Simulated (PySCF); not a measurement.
# PdOF2: singlet, from a PBE0 minimum start

The task is one start of a wider search on PdOF2: the singlet, from a PBE0 minimum start. It is relaxed, tested by its Hessian and followed downhill if it is a saddle.

Method: PBE0, basis Pd def2-SVP with ECP28, O def2-SVP, F def2-SVP, scalar-relativistic core potentials, no spin–orbit coupling, density fitting; program: PySCF 2.14.0.

## (1) The system as given

4 atoms, charge 0, spin multiplicity 1.

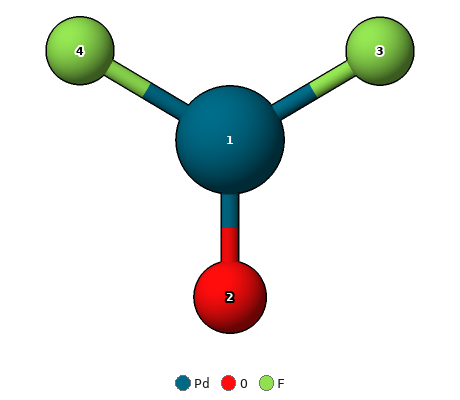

The starting geometry (palladium blue, oxygen red, fluorine green); atoms are numbered from 1 in the order of the file.

```xyz
4
charge 0 multiplicity 1
Pd   -0.0284   -0.0491   -0.0028
O    -0.8635   -1.4956   -0.0841
F     1.8226   -0.0258    0.0433
F    -0.9335    1.5655    0.0433
```

## (2) First SCF at the start

One driver script runs all steps and calls PySCF; scf.py shows how it sets up the SCF of each step. The optimiser is the driver's own. After this first run the driver tries any further starts and a stability analysis.

File scf.py:

```python
from pyscf import gto, scf, dft
mol = gto.M(atom='''
Pd    -0.028365    -0.049126    -0.002762
O     -0.863538    -1.495600    -0.084083
F      1.822552    -0.025773     0.043282
F     -0.933513     1.565540     0.043284''',
    basis={'Pd': 'def2-SVP', 'O': 'def2-SVP', 'F': 'def2-SVP'},
    ecp={'Pd': 'def2-SVP'},
    charge=0, spin=0)
mf = dft.RKS(mol, xc='PBE0')
mf.grids.atom_grid = (50, 194)
aux = {'Pd': 'def2-universal-JKFIT', 'O': 'def2-universal-JKFIT', 'F': 'def2-universal-JKFIT'}
mf = mf.density_fit(auxbasis=aux)
mf.conv_tol = 1e-08
mf.diis_space = 10
mf.max_cycle = 60
mf.init_guess = 'minao'
mf.verbose = 4
mf.kernel()
```

Run with:

```console
OMP_NUM_THREADS=2 python axn.py task.json out
```

Standard output, cut to the lines that bear on the results:

```text
[... the frontier levels of the middle cycles are left out ...]
init E= -391.307836158554
  HOMO = -0.758897223359823  LUMO = -0.738785182084427  gap/eV = 0.54728
cycle= 1 E= -401.058166920179  delta_E= -9.75  |g|= 2.08  |ddm|= 3.28
  HOMO = 0.0681267545591223  LUMO = 0.075619771816436  gap/eV = 0.20390
cycle= 2 E= -389.111891767429  delta_E= 11.9  |g|= 6.16  |ddm|= 6.97
  HOMO = -0.346302967472045  LUMO = -0.289665101859377  gap/eV = 1.54119
cycle= 3 E= -400.790802848107  delta_E= -11.7  |g|= 2.46  |ddm|= 6.37
cycle= 4 E= -401.92913692048  delta_E= -1.14  |g|= 0.984  |ddm|= 2.33
cycle= 5 E= -402.118834648842  delta_E= -0.19  |g|= 0.185  |ddm|= 0.686
cycle= 6 E= -402.120372156206  delta_E= -0.00154  |g|= 0.177  |ddm|= 0.241
cycle= 7 E= -402.125815747039  delta_E= -0.00544  |g|= 0.0466  |ddm|= 0.0892
cycle= 8 E= -402.126204686206  delta_E= -0.000389  |g|= 0.02  |ddm|= 0.0234
cycle= 9 E= -402.126281882308  delta_E= -7.72e-05  |g|= 0.00422  |ddm|= 0.0132
cycle= 10 E= -402.126285414382  delta_E= -3.53e-06  |g|= 0.000544  |ddm|= 0.00337
cycle= 11 E= -402.126285430391  delta_E= -1.6e-08  |g|= 0.000556  |ddm|= 0.000739
cycle= 12 E= -402.126285490957  delta_E= -6.06e-08  |g|= 0.000122  |ddm|= 0.00043
cycle= 13 E= -402.126285496586  delta_E= -5.63e-09  |g|= 3.7e-05  |ddm|= 0.000237
  HOMO = -0.332877170184869  LUMO = -0.213791859926657  gap/eV = 3.24048
Extra cycle  E= -402.126285493467  delta_E= 3.12e-09  |g|= 0.000138  |ddm|= 0.000136
converged SCF energy = -402.126285493467
```

This step, with its further starts and checks, needed 3.9 s of wall time on 2 threads of Arm Neoverse N1, shared host.

The test of internal stability found no lower closed-shell solution.

## (3) Relaxation: PBE0 minimum start, singlet

The program finds C2v symmetry in the start, which this walk keeps. Threshold on the gradient: 0.0003 Eh/bohr, with a further test on the energy change.

Edit scf.py of step 2 so:

```diff
@@ -3,4 +3,4 @@
-Pd    -0.028365    -0.049126    -0.002762
-O     -0.863538    -1.495600    -0.084083
-F      1.822552    -0.025773     0.043282
-F     -0.933513     1.565540     0.043284''',
+Pd    -0.028829    -0.049930    -0.002807
+O     -0.864002    -1.496403    -0.084128
+F      1.822088    -0.026577     0.043237
+F     -0.933977     1.564736     0.043239''',
@@ -17 +16,0 @@
-mf.init_guess = 'minao'
```

Energy and gradient, step by step:

```
step  energy (Eh)  change (kJ/mol)  largest symmetric gradient (Eh/bohr)
   0  -402.126285             0.00                               0.00035
   1  -402.126285             0.00                               0.00014
```

The walk took 4 s.

Geometry (Å) and forces (eV/Å) at some steps:

```
step 0
Pd  -0.029  -0.050  -0.003  -0.003   0.026  -0.008
O   -0.864  -1.496  -0.084  -0.024   0.001   0.018
F    1.822  -0.027   0.043  -0.008  -0.018  -0.018
F   -0.934   1.565   0.043   0.035  -0.010   0.009
step 1
Pd  -0.029  -0.050  -0.003  -0.018   0.001  -0.009
O   -0.864  -1.497  -0.084  -0.018   0.011   0.018
F    1.821  -0.026   0.043   0.011  -0.019  -0.018
F   -0.933   1.564   0.043   0.025   0.006   0.009
```

End point (C2v, 1 steps, 0.0 kJ/mol gained): Pd–F 1.851 Å (×2), Pd–O 1.673 Å; F–Pd–F 118.4°, F–Pd–O 120.8° (×2).

## (4) Hessian and properties

The point is checked on the finer grid, and tightened if its gradient asks for it. The Hessian and the dipole derivatives come from central differences of analytic gradients, with steps of 0.02 bohr.

Edit scf.py of step 3 so:

```diff
@@ -3,4 +3,4 @@
-Pd    -0.028829    -0.049930    -0.002807
-O     -0.864002    -1.496403    -0.084128
-F      1.822088    -0.026577     0.043237
-F     -0.933977     1.564736     0.043239''',
+Pd    -0.028915    -0.050079    -0.002815
+O     -0.864098    -1.496570    -0.084138
+F      1.821939    -0.026148     0.043251
+F     -0.933531     1.564821     0.043253''',
@@ -11 +11 @@
-mf.grids.atom_grid = (50, 194)
+mf.grids.atom_grid = (75, 302)
@@ -14 +14 @@
-mf.conv_tol = 1e-08
+mf.conv_tol = 1e-10
```

This SCF starts from the last density.

SCF at the final geometry:

```text
init E= -402.126205849511
  HOMO = -0.33286026187664  LUMO = -0.213748724863499  gap/eV = 3.24119
cycle= 1 E= -402.126205849154  delta_E= 3.57e-10  |g|= 4.34e-05  |ddm|= 3.58e-05
  HOMO = -0.332853215077723  LUMO = -0.213747566374018  gap/eV = 3.24103
cycle= 2 E= -402.12620584145  delta_E= 7.7e-09  |g|= 0.0002  |ddm|= 0.000159
  HOMO = -0.332858937121927  LUMO = -0.213748510422076  gap/eV = 3.24116
cycle= 3 E= -402.126205849521  delta_E= -8.07e-09  |g|= 8.11e-06  |ddm|= 0.00013
  HOMO = -0.332859152197091  LUMO = -0.213748707113722  gap/eV = 3.24116
cycle= 4 E= -402.126205849533  delta_E= -1.18e-11  |g|= 6.72e-07  |ddm|= 5.74e-06
  HOMO = -0.332858936019822  LUMO = -0.213748500707993  gap/eV = 3.24116
Extra cycle  E= -402.126205849531  delta_E= 1.36e-12  |g|= 1.42e-06  |ddm|= 1.65e-06
converged SCF energy = -402.126205849531
```

The whole step took 43 s.

Geometry: C2v; Pd–F 1.852 Å (×2), Pd–O 1.672 Å; F–Pd–F 118.5°, F–Pd–O 120.8° (×2).

Harmonic modes (main isotopes):

```tsv
symmetry	ω (cm⁻¹)	IR (km/mol)	μ (u)
a1	100	9.7	21.49
b1	124	17.4	24.33
b2	170	7.9	18.78
a1	620	40.6	19.95
b2	652	78.9	22.88
a1	944	50.9	18.00
```

All wavenumbers are real: a minimum.

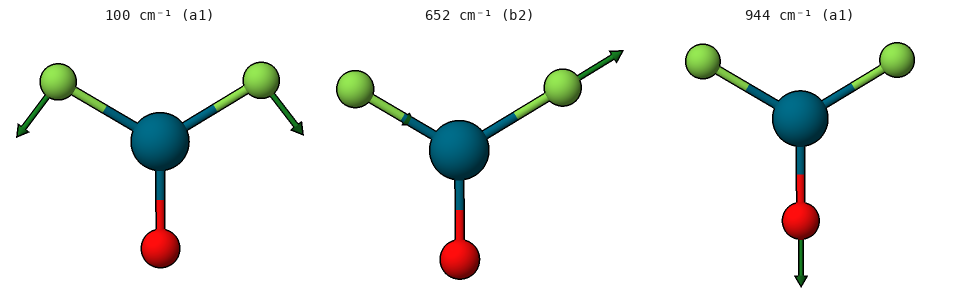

How the atoms move in 3 of the modes.

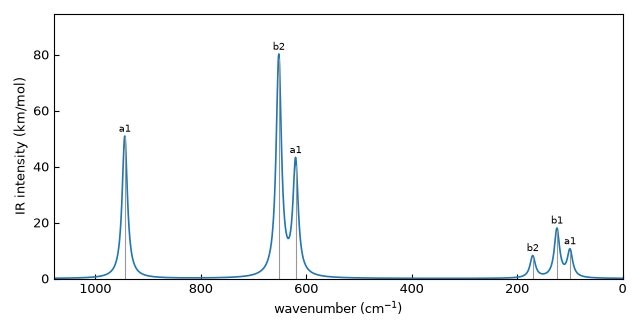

The harmonic infrared spectrum (widths in cm⁻¹). Lines are broadened to a width of 12 cm⁻¹ (Lorentzian).

Constants and moments:

| Item | Value |
| --- | --- |
| Dipole moment | 0.69 D |
| Highest occupied level | -9.06 eV |
| Lowest empty level | -5.82 eV |
| Rotational constants | 0.2153, 0.1753, 0.09663 cm⁻¹ |
| Zero-point energy | 15.6 kJ/mol |
| Principal polarisabilities | 16.8, 32.6, 40.5 bohr³ |
| Atomisation energy without zero-point energy | 730 kJ/mol |
| Principal traceless quadrupole moments about the centre of mass | -3.52, -1.08, 4.60 D Å |
| Entropy at 298.15 K and 1 bar | 314.6 J/(mol K) |
| Heat capacity Cp at 298.15 K | 67.2 J/(mol K) |
| Enthalpy at 298.15 K above 0 K | 16.12 kJ/mol |
| Rotational symmetry number | 2 |

Populations by atom (charges in e):

```json
{"atom": "Pd1", "Mulliken": "0.95", "Löwdin": "0.32", "polar tensor": "1.41", "Mayer order to Pd1": "–"}
{"atom": "O2", "Mulliken": "-0.28", "Löwdin": "-0.02", "polar tensor": "-0.40", "Mayer order to Pd1": "1.68"}
{"atom": "F3,4", "Mulliken": "-0.34", "Löwdin": "-0.15", "polar tensor": "-0.51", "Mayer order to Pd1": "0.85"}
```

Outer orbital energies (eV). occupied: -13.54, -12.13, -12.06, -12.03, -11.39, -10.23, -10.15, -9.06; empty: -5.82, -5.53, -0.31, 0.47.

Mulliken populations on Pd1 (outside its core potential): s 2.36, p 6.35, d 8.32, f 0.01.

## (5) A spin-polarised start

A stability analysis found the closed shell of the lowest minimum unstable towards spin polarisation, so the unrestricted solution is followed.

The program finds C2v symmetry in the start, which may break.

Edit scf.py of step 4 so:

```diff
@@ -3,4 +3,4 @@
-Pd    -0.028915    -0.050079    -0.002815
-O     -0.864098    -1.496570    -0.084138
-F      1.821939    -0.026148     0.043251
-F     -0.933531     1.564821     0.043253''',
+Pd    -0.028883    -0.050025    -0.002812
+O     -0.864067    -1.496515    -0.084134
+F      1.821970    -0.026093     0.043254
+F     -0.933499     1.564876     0.043256''',
@@ -10,2 +10,2 @@
-mf = dft.RKS(mol, xc='PBE0')
-mf.grids.atom_grid = (75, 302)
+mf = dft.UKS(mol, xc='PBE0')
+mf.grids.atom_grid = (50, 194)
@@ -14 +14 @@
-mf.conv_tol = 1e-10
+mf.conv_tol = 1e-08
```

Energy and gradient, step by step:

```
step  energy (Eh)  change (kJ/mol)  largest gradient (Eh/bohr)
   0  -402.129339             0.00                     0.00699
   1  -402.130137            -2.09                     0.00507
   2  -402.130602            -3.32                     0.00665
   3  -402.131554            -5.81                     0.01024
   4  -402.132718            -8.87                     0.01462
   5  -402.133673           -11.38                     0.01653
   6  -402.134829           -14.41                     0.00501
   7  -402.135050           -15.00                     0.00286
   8  -402.135120           -15.18                     0.00043
   9  -402.135120           -15.18                     0.00007
```

The walk took 39 s.

Geometry (Å) and forces (eV/Å) at some steps:

```
step 0
Pd  -0.029  -0.050  -0.003   0.111   0.223   0.004
O   -0.864  -1.497  -0.084  -0.157  -0.227   0.004
F    1.822  -0.026   0.043   0.359  -0.209  -0.017
F   -0.933   1.565   0.043  -0.314   0.213   0.009
step 1
Pd  -0.021  -0.035  -0.019   0.157   0.261   0.077
O   -0.860  -1.490  -0.077  -0.001   0.045  -0.008
F    1.846  -0.054   0.048  -0.017  -0.200  -0.056
F   -0.969   1.571   0.048  -0.139  -0.106  -0.013
step 5
Pd   0.077   0.124  -0.024   0.257   0.328   0.314
O   -0.788  -1.345  -0.067   0.086   0.155  -0.027
F    1.934  -0.298   0.046  -0.850   0.144  -0.126
F   -1.227   1.512   0.045   0.507  -0.628  -0.161
step 9
Pd   0.089   0.141   0.009   0.002   0.002  -0.002
O   -0.778  -1.325  -0.074   0.002  -0.004   0.022
F    1.903  -0.305   0.032  -0.003   0.005  -0.005
F   -1.218   1.481   0.032  -0.002  -0.003  -0.016
```

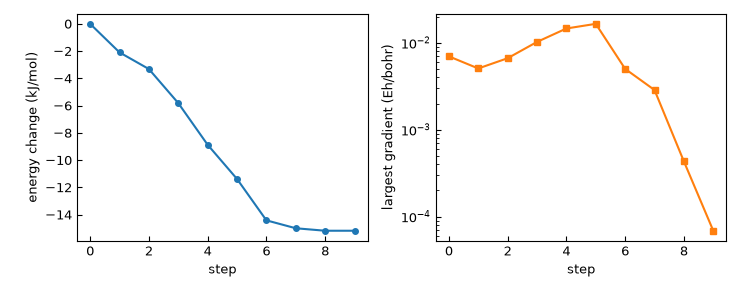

How energy and gradient fall.

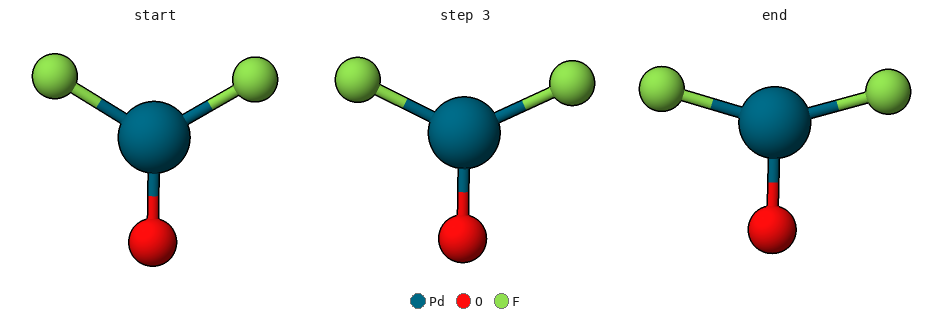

The geometry along the walk, at one scale.

After 9 steps and 15.2 kJ/mol it ends at C2v: Pd–F 1.868 Å, Pd–F 1.872 Å, Pd–O 1.705 Å; F–Pd–F 148.1°, F–Pd–O 105.1°, F–Pd–O 106.8°.

## (6) Vibrations and properties at this point

As before: finer grid, then central differences.

Edit scf.py of step 5 so:

```diff
@@ -3,4 +3,4 @@
-Pd    -0.028883    -0.050025    -0.002812
-O     -0.864067    -1.496515    -0.084134
-F      1.821970    -0.026093     0.043254
-F     -0.933499     1.564876     0.043256''',
+Pd     0.027414     0.047502     0.002632
+O     -0.824182    -1.428115    -0.079138
+F      1.836125    -0.418138     0.026659
+F     -1.280674     1.380603     0.026676''',
@@ -11 +11 @@
-mf.grids.atom_grid = (50, 194)
+mf.grids.atom_grid = (75, 302)
@@ -14 +14 @@
-mf.conv_tol = 1e-08
+mf.conv_tol = 1e-10
```

SCF at the final geometry:

```text
init E= -402.135000209361
[... the frontier-level lines of each cycle are left out ...]
cycle= 1 E= -402.135000209053  delta_E= 3.08e-10  |g|= 3.09e-05  |ddm|= 3.07e-05
cycle= 2 E= -402.135000207024  delta_E= 2.03e-09  |g|= 7.91e-05  |ddm|= 7.73e-05
cycle= 3 E= -402.135000209399  delta_E= -2.38e-09  |g|= 7.52e-06  |ddm|= 5.57e-05
cycle= 4 E= -402.135000209424  delta_E= -2.42e-11  |g|= 3.63e-07  |ddm|= 5.09e-06
Extra cycle  E= -402.135000209422  delta_E= 1.93e-12  |g|= 4.65e-07  |ddm|= 1.9e-06
converged SCF energy = -402.135000209422  <S^2> = 0.90004704  2S+1 = 2.1448049
```

The whole step needed 92 s of wall time on 2 threads of Arm Neoverse N1, shared host.

Geometry: C2v; Pd–F 1.868 Å (×2), Pd–O 1.706 Å; F–Pd–F 148.9°, F–Pd–O 105.6° (×2).

Modes, for the most abundant isotopes:

```tsv
ω (cm⁻¹)	IR (km/mol)	μ (u)
110	5.1	18.28
158	8.1	22.61
211	17.4	25.27
598	19.9	19.38
663	117	23.62
821	5.8	17.74
```

Every mode is real; the point is a minimum.

The SCF density has lower symmetry than the nuclear frame, so the modes carry no labels.

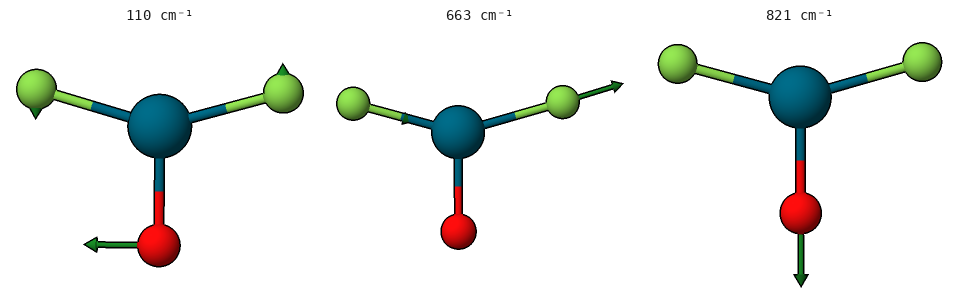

How the atoms move in 3 of the modes.

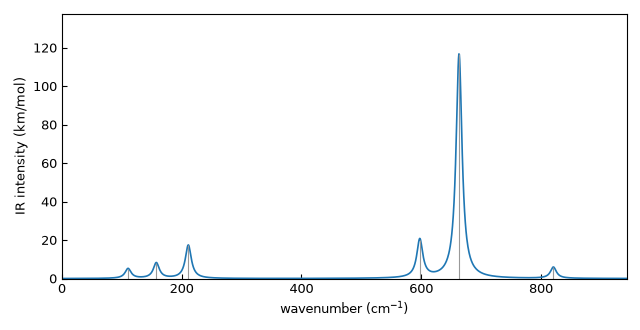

The harmonic infrared spectrum (widths in cm⁻¹). Lines are broadened to a width of 12 cm⁻¹ (Lorentzian).

Constants and moments:

- Dipole moment: 0.18 D
- Highest occupied level: -9.74 eV
- Lowest empty level: -6.07 eV
- Rotational constants: 0.3029, 0.137, 0.09435 cm⁻¹
- Zero-point energy: 15.3 kJ/mol
- Principal polarisabilities: 17.8, 36.3, 38.0 bohr³
- Atomisation energy without zero-point energy: 753 kJ/mol
- Principal traceless quadrupole moments about the centre of mass: -8.98, 3.77, 5.21 D Å
- Entropy at 298.15 K and 1 bar: 310.3 J/(mol K)
- Heat capacity Cp at 298.15 K: 67.6 J/(mol K)
- Enthalpy at 298.15 K above 0 K: 15.83 kJ/mol
- Rotational symmetry number: 2
- Spin squared ⟨S²⟩: 0.900

Populations by atom (charges in e):

```csv
atom,Mulliken,Löwdin,polar tensor,spin (Mulliken),Mayer order to Pd1
Pd1,0.90,0.30,1.23,0.00,–
O2,-0.18,0.07,-0.21,0.00,1.67
"F3,4",-0.36,-0.18,-0.51,0.00,0.85
```

Mulliken populations on Pd1 (outside its core potential): s 2.40, p 6.36, d 8.32, f 0.01.

## (7) All stationary points

| spin | group | bonds | imaginary modes (cm⁻¹) | ΔE (kJ/mol) | with zero-point energy |
| --- | --- | --- | --- | --- | --- |
| broken-symmetry (Ms = 0) | C2v (density of lower symmetry) | Pd–F 1.868 Å (×2), Pd–O 1.706 Å | none | 0.0 | 0.0 |
| singlet | C2v | Pd–F 1.852 Å (×2), Pd–O 1.672 Å | none | 23.1 | 23.4 |

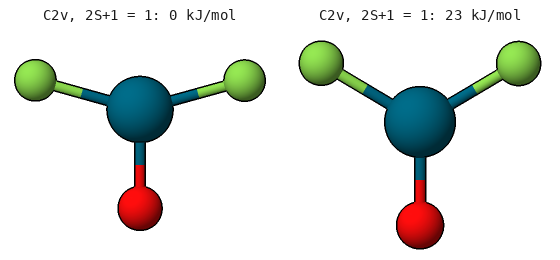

The points, lowest first (palladium blue, oxygen red, fluorine green).

## (8) What came out

| quantity | value |
| --- | --- |
| minimum | broken-symmetry (Ms = 0), C2v |
| geometry | Pd–F 1.868 Å (×2), Pd–O 1.706 Å; F–Pd–F 148.9°, F–Pd–O 105.6° (×2) |
| wavenumbers (cm⁻¹) | 110, 158, 211, 598, 663, 821 |
| dipole moment | 0.18 D |
| highest occupied, lowest empty level (either spin) | -9.74, -6.07 eV |
| polar-tensor charge of Pd1 | +1.23 e |
| zero-point energy | 15.3 kJ/mol |
| entropy at 298.15 K | 310.3 J/(mol K) |
| atomisation energy (no zero-point energy) | 753 kJ/mol |
| ⟨S²⟩ | 0.900 |

What this shows: The molecule stays C2v, as typed, and the end point is a minimum. The determinant is spin-contaminated (⟨S²⟩ = 0.90 against 0.00), so it is no pure spin state. In the infrared the band at 663 cm⁻¹ (stretch) leads. Other starts or spin states, not run here, may lie lower. The determinant is spin-contaminated (⟨S²⟩ = 0.90, pure value 0.00). The SCF density has lower symmetry than the nuclear frame.

The search up to here took 3.1 min.
